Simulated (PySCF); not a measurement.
Excited-state calculation of C₄H₁₁NSi

System: C₄H₁₁NSi.
Method: TDDFT PBE0/Sadlej pVTZ, vertical, gas phase, core orbitals frozen in the response (PySCF 2.14.0).

The run did not end well. The geometry comes from this level: GFN2-xTB.

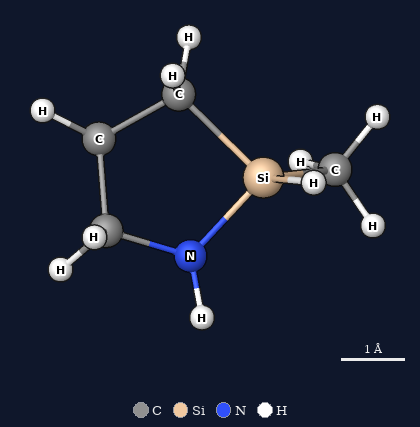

Fig. 1: The structure (ball-and-stick view, seen at a tilt). Bond lengths as drawn: C–C 1.53 Å, C–H 1.08 to 1.10 Å, C–N 1.45 Å, C–Si 1.89 to 1.90 Å, H–N 1.01 Å, H–Si 1.48 Å and N–Si 1.72 Å.

### The input
```
{"job": {"kind": "uv", "xc": "PBE0", "basis": "Sadlej pVTZ", "nstates": 3, "ntriplets": 2, "tda": false, "scf": {"max_cycle": 8}}, "charge": 0, "multiplicity": 1}
C      2.170091     0.061916    -1.158032
Si     0.849910     0.650893     0.066096
C     -0.921697     0.852897    -0.603173
C     -1.649405    -0.387175    -0.086043
C     -1.055042    -0.741426     1.273728
N      0.381235    -0.626571     1.119740
H      3.088609    -0.187212    -0.637983
H      2.402884     0.842913    -1.873455
H      1.854342    -0.816718    -1.711105
H      1.294319     1.896426     0.724225
H     -1.004556     0.928442    -1.684525
H     -1.377499     1.749380    -0.184278
H     -2.727235    -0.233503    -0.012936
H     -1.466747    -1.219332    -0.767300
H     -1.437870    -0.054019     2.042039
H     -1.319859    -1.761545     1.569062
H      0.911522    -0.943335     1.914030
```

The first line tells a small driver script what to run in PySCF; the rest is the geometry in Å.

Machine: 1 CPU thread, shared host.

Launched with:
```bash
OMP_NUM_THREADS=1 python <driver script> task.json out
```

### The program's output
```
final grid: 126848 points
cycle   1  E = -502.9168886131  dE =  5.813e-01  |g| = 5.392e-01  |ddm| = 3.310e+01
cycle   2  E = -502.8679409703  dE =  4.895e-02  |g| = 7.010e-01  |ddm| = 5.601e+00
cycle   3  E = -502.9874474205  dE = -1.195e-01  |g| = 7.806e-02  |ddm| = 2.860e+00
cycle   4  E = -502.9885792777  dE = -1.132e-03  |g| = 3.617e-02  |ddm| = 5.502e-01
cycle   5  E = -502.9888880164  dE = -3.087e-04  |g| = 5.937e-03  |ddm| = 2.323e-01
cycle   6  E = -502.9888960191  dE = -8.003e-06  |g| = 1.674e-03  |ddm| = 4.891e-02
cycle   7  E = -502.9888967189  dE = -6.999e-07  |g| = 4.030e-04  |ddm| = 1.276e-02
cycle   8  E = -502.9888967594  dE = -4.043e-08  |g| = 1.087e-04  |ddm| = 3.350e-03
SCF not converged, last energy = -502.9888967594
```

### Outcome

```tsv
quantity	value
outcome	not converged
total energy	−502.988897 hartree
HOMO	−6.45 eV
LUMO	−0.07 eV
dipole moment	0.42 D
wall time	21 s
peak memory	0.76 GiB
```

### What went wrong

Some settings of this run were drawn to be unusual or wrong. The run did not converge. At least one of its steps failed, so the values that rest on that step are not results.

Hardware used: one thread of Arm Neoverse V2. The machine was shared with other jobs.
